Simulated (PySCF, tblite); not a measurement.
# C3H10BN: geometry, infrared bands, NMR shifts and spin-spin couplings

Wanted: the infrared bands, NMR shifts and spin-spin couplings of C3H10BN (`[BH3-][NH2+]C1CC1`), by calculation.

The runs use tblite 0.8.0 and PySCF 2.14.0, with density-fitted response routines of our own; the level of theory stands in each step. All values are computed, except where a source is named. Atoms are numbered from 0 throughout.

## (1) Starting geometry

15 atoms, charge 0, multiplicity 1; geometry from: force field or distance geometry start.

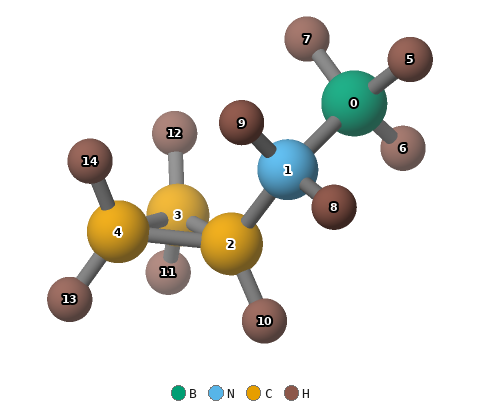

The starting geometry (boron teal, nitrogen blue, carbon amber, hydrogen brown), atoms numbered.

## (2) Optimising the geometry with GFN2-xTB

Job settings and geometry (Å):

```
{"job": {"kind": "relax", "xc": "GFN2-xTB", "basis": "xTB"}, "charge": 0, "multiplicity": 1}
B     -1.752400    -0.189800     0.443900
N     -0.792000     0.570300    -0.453200
C      0.447900    -0.139900    -0.704100
C      1.182000    -0.787700     0.405500
C      1.697000     0.515600    -0.157400
H     -2.818600     0.383800     0.357200
H     -1.899000    -1.323000     0.139900
H     -1.436800    -0.131800     1.605700
H     -1.268500     0.728200    -1.361700
H     -0.638800     1.512200    -0.029600
H      0.474000    -0.595700    -1.724200
H      1.793900    -1.705600     0.197900
H      0.834400    -0.666900     1.480100
H      2.650200     0.417000    -0.712000
H      1.522200     1.421400     0.490300
```

Started as:

```sh
$ OMP_NUM_THREADS=1 python probes_run.py task.json out
```

This one command runs all jobs of the session in turn.

Output:

```text
step      E/eV     max force
  0    -425.23006    2.770
  1    -425.50076    1.340
  2    -425.62004    0.532
  3    -425.65529    0.520
  4    -425.68021    0.502
  5    -425.70144    0.385
  6    -425.71187    0.246
  7    -425.71772    0.186
  8    -425.72249    0.197
  9    -425.72624    0.157
 10    -425.72829    0.081
 11    -425.72935    0.080
 12    -425.73028    0.111
 13    -425.73157    0.130
 14    -425.73304    0.113
 15    -425.73441    0.102
 16    -425.73547    0.068
 17    -425.73621    0.068
 18    -425.73672    0.059
 19    -425.73712    0.054
 20    -425.73749    0.042
 21    -425.73783    0.047
 22    -425.73815    0.046
 23    -425.73843    0.044
 24    -425.73875    0.048
 25    -425.73916    0.078
 26    -425.73976    0.099
 27    -425.74068    0.096
 28    -425.74211    0.117
 29    -425.74422    0.148
 30    -425.74713    0.161
 31    -425.75095    0.220
 32    -425.75585    0.236
 33    -425.76210    0.225
 34    -425.76973    0.246
 35    -425.77745    0.228
 36    -425.77344    0.392
 37    -425.78652    0.240
 38    -425.78965    0.145
 39    -425.79563    0.188
 40    -425.79775    0.218
 41    -425.80218    0.156
 42    -425.80523    0.131
 43    -425.80865    0.134
 44    -425.81110    0.105
 45    -425.81286    0.099
 46    -425.81385    0.113
 47    -425.81512    0.109
 48    -425.81640    0.082
 49    -425.81822    0.070
 50    -425.81888    0.073
 51    -425.81968    0.062
 52    -425.82035    0.076
 53    -425.82101    0.057
 54    -425.82144    0.051
 55    -425.82181    0.057
 56    -425.82229    0.083
 57    -425.82306    0.112
 58    -425.82398    0.091
 59    -425.82492    0.083
 60    -425.82594    0.093
 61    -425.82734    0.109
 62    -425.82922    0.160
 63    -425.83129    0.155
 64    -425.83324    0.117
 65    -425.83525    0.108
 66    -425.83631    0.111
 67    -425.83736    0.073
 68    -425.83814    0.069
 69    -425.83893    0.067
 70    -425.83970    0.070
 71    -425.84026    0.051
 72    -425.84053    0.041
 73    -425.84070    0.037
 74    -425.84086    0.033
 75    -425.84101    0.028
 76    -425.84115    0.025
 77    -425.84125    0.022
 78    -425.84133    0.024
 79    -425.84140    0.024
 80    -425.84147    0.021
 81    -425.84153    0.019
 82    -425.84157    0.016
 83    -425.84161    0.014
 84    -425.84165    0.018
 85    -425.84169    0.017
 86    -425.84174    0.015
 87    -425.84180    0.016
 88    -425.84186    0.021
 89    -425.84192    0.020
 90    -425.84197    0.015
 91    -425.84202    0.014
 92    -425.84204    0.013
 93    -425.84206    0.010
```

Along the way: (not every step is listed)

```
step  energy from step 0 (eV)  largest force (eV/Å)
   0                   0.0000                2.7699
   1                  -0.2707                1.3399
   2                  -0.3900                0.5320
   3                  -0.4252                0.5204
   4                  -0.4502                0.5022
   5                  -0.4714                0.3847
   6                  -0.4818                0.2459
   7                  -0.4877                0.1857
   8                  -0.4924                0.1965
  16                  -0.5054                0.0679
  24                  -0.5087                0.0483
  32                  -0.5258                0.2356
  40                  -0.5677                0.2175
  48                  -0.5863                0.0818
  56                  -0.5922                0.0825
  64                  -0.6032                0.1171
  72                  -0.6105                0.0407
  80                  -0.6114                0.0208
  88                  -0.6118                0.0206
  89                  -0.6119                0.0201
  90                  -0.6119                0.0152
  91                  -0.6120                0.0140
  92                  -0.6120                0.0132
  93                  -0.6120                0.0097
```

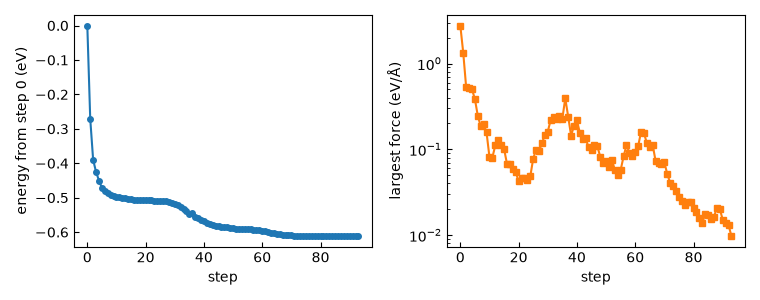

Energy and largest force along the relaxation.

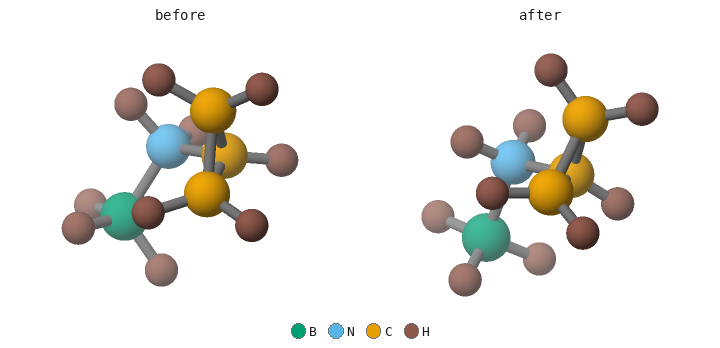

Before and after, at one scale.

Distances of close pairs at the start and the end, largest changes first:

```
  bond  before (Å)  after (Å)  change (Å)
 B0–N1       1.518      1.655      +0.136
C3–H12       1.136      1.079      -0.057
C4–H14       1.127      1.081      -0.047
C3–H11       1.123      1.078      -0.044
C2–H10       1.118      1.082      -0.036
C4–H13       1.107      1.079      -0.028
 N1–H9       1.044      1.016      -0.028
 N1–H8       1.038      1.016      -0.022
```

The final coordinates are the input of the step that follows.

## (3) Infrared spectrum with GFN2-xTB

Job settings and geometry (Å):

```
{"job": {"kind": "ir", "xc": "GFN2-xTB", "basis": "xTB"}, "charge": 0, "multiplicity": 1}
B     -2.059830    -0.327537     0.226281
N     -0.736851     0.579545    -0.179090
C      0.448009    -0.192253    -0.471936
C      1.403221    -0.497118     0.634726
C      1.797430     0.463066    -0.451636
H     -2.917754     0.470849     0.447478
H     -2.292955    -1.007166    -0.723890
H     -1.747910    -0.955397     1.187152
H     -1.015980     1.135410    -0.983006
H     -0.569604     1.203383     0.604760
H      0.248494    -0.960609    -1.206628
H      1.866172    -1.470503     0.660699
H      1.184905    -0.098559     1.613761
H      2.534558     0.151129    -1.174838
H      1.853680     1.513750    -0.205746
```

Output:

```text
mode    cm-1     km/mol
  1      78.2     22.52
  2     168.1      2.65
  3     205.0     18.65
  4     365.7      6.73
  5     390.8      5.04
  6     627.1     11.10
  7     652.0     28.20
  8     790.4      2.98
  9     844.2     31.26
 10     851.3      4.56
 11     919.7     13.05
 12     941.7     35.32
 13     983.7     46.78
 14    1002.6      9.82
 15    1065.9      3.63
 16    1072.3      1.96
 17    1087.4      3.53
 18    1109.3     51.82
 19    1137.3      9.22
 20    1146.6      0.40
 21    1154.7    320.47
 22    1208.0     13.10
 23    1242.0      9.67
 24    1255.9     31.41
 25    1256.3     39.60
 26    1380.8     21.97
 27    1438.1      1.64
 28    1488.6     10.22
 29    1506.8     48.31
 30    2438.3    326.90
 31    2455.6    279.22
 32    2477.6    144.19
 33    3072.7      3.13
 34    3085.0     24.66
 35    3097.8      8.96
 36    3106.6     16.99
 37    3122.1     33.90
 38    3364.2      2.46
 39    3387.3      1.89
```

Which atoms move in the most intense modes:

```
cm⁻¹  km/mol                               atoms
 984    46.8           C2 20 %, H7 14 %, C3 12 %
1109    51.8  C4 16 %, C3 15 %, N1 15 %, H9 14 %
1155   320.5  H7 23 %, H8 22 %, H6 20 %, H5 16 %
1256    39.6           H6 50 %, H5 30 %, H7 11 %
1507    48.3                    H9 45 %, H8 40 %
2438   326.9                    H5 78 %, H6 12 %
2456   279.2                    H6 69 %, H7 15 %
2478   144.2                    H7 77 %, H6 13 %
```

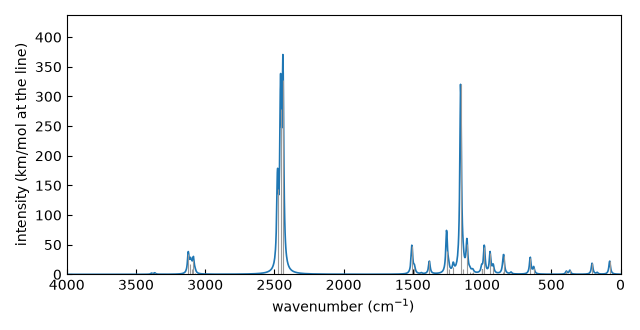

The infrared spectrum from these modes, unscaled. Lines are broadened to a width of 14 cm⁻¹ (Lorentzian).

## (4) Nuclear shieldings: PBE0/pcSseg-1

The job, as its differences from that of step 3:

```diff
@@ -1,2 +1,2 @@
-{"job": {"kind": "ir", "xc": "GFN2-xTB", "basis": "xTB"}, "charge": 0, "multiplicity": 1}
+{"job": {"kind": "nmr", "xc": "PBE0", "basis": "pcSseg-1"}, "charge": 0, "multiplicity": 1}
 B     -2.059830    -0.327537     0.226281
```

With the program's defaults for keys left out, this is: GIAO PBE0/pcSseg-1 NMR shielding, non-relativistic, gas phase.

Output:

```text
coarse grid: 11608 points
cycle   1  E = -199.5429896398  dE =  5.460e-01  |g| = 4.138e-01  |ddm| = 3.166e+00
cycle   2  E = -199.5597525659  dE = -1.676e-02  |g| = 3.733e-01  |ddm| = 8.626e-01
cycle   3  E = -199.5992188916  dE = -3.947e-02  |g| = 5.321e-02  |ddm| = 3.691e-01
cycle   4  E = -199.5997336914  dE = -5.148e-04  |g| = 2.235e-02  |ddm| = 5.740e-02
cycle   5  E = -199.5998527381  dE = -1.190e-04  |g| = 3.942e-03  |ddm| = 2.217e-02
cycle   6  E = -199.5998559348  dE = -3.197e-06  |g| = 1.660e-03  |ddm| = 4.935e-03
final grid: 109544 points
cycle   7  E = -199.6257485893  dE = -4.372e-05  |g| = 9.030e-03  |ddm| = 3.013e-02
cycle   8  E = -199.6257422198  dE =  6.370e-06  |g| = 1.062e-02  |ddm| = 1.629e-02
cycle   9  E = -199.6257692662  dE = -2.705e-05  |g| = 7.688e-04  |ddm| = 8.696e-03
cycle  10  E = -199.6257693996  dE = -1.334e-07  |g| = 2.125e-04  |ddm| = 7.100e-04
cycle  11  E = -199.6257694086  dE = -8.981e-09  |g| = 6.132e-05  |ddm| = 1.866e-04
cycle  12  E = -199.6257694096  dE = -9.431e-10  |g| = 1.133e-05  |ddm| = 6.354e-05
converged SCF energy = -199.6257694096

GIAO shielding tensors (ppm)
atom      isotropic    diamagn.    paramagn.     s11        s22        s33       span
  0 B      123.767     188.199     -64.431    106.483    109.359    155.460     48.976
  1 N      199.022     317.908    -118.886    168.165    203.838    225.063     56.898
  2 C      155.265     246.470     -91.204    117.838    135.480    212.478     94.641
  3 C      178.150     250.932     -72.782    145.643    176.381    212.427     66.785
  4 C      178.435     254.560     -76.125    147.752    175.049    212.503     64.752
  5 H       29.722      29.842      -0.120     26.783     27.581     34.802      8.019
  6 H       29.689      30.231      -0.542     26.837     27.683     34.546      7.709
  7 H       29.611      30.430      -0.819     26.284     27.967     34.583      8.299
  8 H       28.209      31.394      -3.185     20.709     26.176     37.742     17.034
  9 H       30.030      32.951      -2.921     23.255     28.780     38.055     14.801
 10 H       29.375      31.169      -1.794     23.121     28.053     36.951     13.830
 11 H       30.776      30.184       0.593     25.394     26.128     40.807     15.413
 12 H       31.252      31.270      -0.018     26.447     28.213     39.097     12.650
 13 H       31.069      30.318       0.751     25.321     26.639     41.247     15.926
 14 H       31.504      31.524      -0.021     26.028     28.882     39.600     13.572
```

Wall time 43 s (1 thread of Intel Xeon at 2.50GHz, shared host); peak memory 0.63 GiB.

Shifts follow as δ = σ(reference) − σ, with reference shieldings (ppm) from runs at the same level and on the same kind of geometry: 1H TMS 31.72, 13C TMS 186.9, 15N NH3 267.7, 11B BF3·OEt2 100.1. The references are single molecules in the gas phase, so shifts against H2O, NH3, PH3, H3PO4 or CFCl3 are not on the usual liquid scales and can be off by tens of ppm. Atoms listed in one row are averaged.

```
     atoms                                     environment  σ (ppm)  δ (ppm)  δ scaled to CDCl3
        C2                      three-membered-ring carbon    155.3     31.7               29.0
    C3, C4                      three-membered-ring carbon    178.3      8.6                6.5
    H8, H9  hydrogen on a donor nitrogen of a Lewis adduct    29.12     2.60                  –
       H10        hydrogen on a three-membered-ring carbon    29.37     2.34               2.31
H5, H6, H7                 hydrogen on a boron bonded to N    29.67     2.04                  –
  H11, H13        hydrogen on a three-membered-ring carbon    30.92     0.79               0.85
  H12, H14        hydrogen on a three-membered-ring carbon    31.38     0.34               0.42
        B0                          boron bonded to N, 3 H    123.8    -23.7                  –
        N1                donor nitrogen of a Lewis adduct    199.0     68.7                  –
```

The scaled column applies a straight-line fit of computed shieldings to shifts measured in CDCl3 (root-mean-square error 0.16 ppm for H, 1.9 ppm for C).

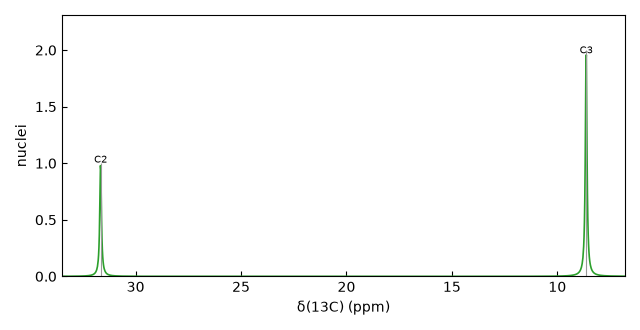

13C lines at the computed shifts, without couplings. Lines are broadened to a width of 0.09 ppm (Lorentzian).

The run also stored atomic charges by several schemes (e):

```
 atoms  Mulliken    IAO  Hirshfeld  ESP fit
    B0     -0.10  -0.40      -0.10    -0.01
    N1     -0.35  -0.27      -0.04    -0.66
    C2     -0.11  -0.03       0.03     0.08
C3, C4     -0.19  -0.30      -0.08    -0.34
```

Mulliken charges:

B0 -0.10; N1 -0.35; C2 -0.11; C3 -0.18; C4 -0.20; H5 -0.09; H6 -0.07; H7 -0.06; H8 0.23; H9 0.22; H10 0.16; H11 0.15; H12 0.14; H13 0.14; H14 0.13

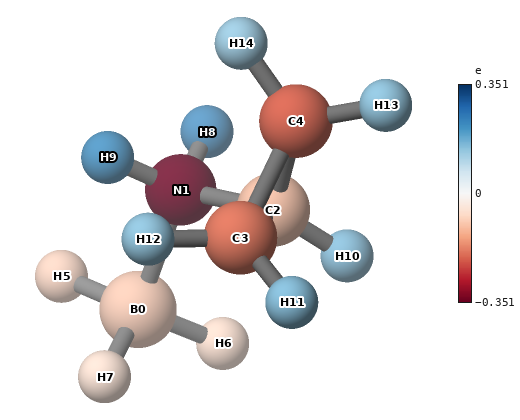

Mulliken charges, as colours on the atoms.

Mayer bond orders: B0–N1 0.59, N1–C2 0.93, C2–C3 0.96, C3–C4 0.96, C4–C2 0.96.

Ring of atoms C2, C3, C4: NICS(0) -41.9, NICS(1) -8.6, NICS(1)zz -21.4 ppm (means of both faces).

In rings of three or four atoms NICS is ruled by the nearby σ bonds, so it says little on aromaticity.

(Part 1 of 2 ends here.)
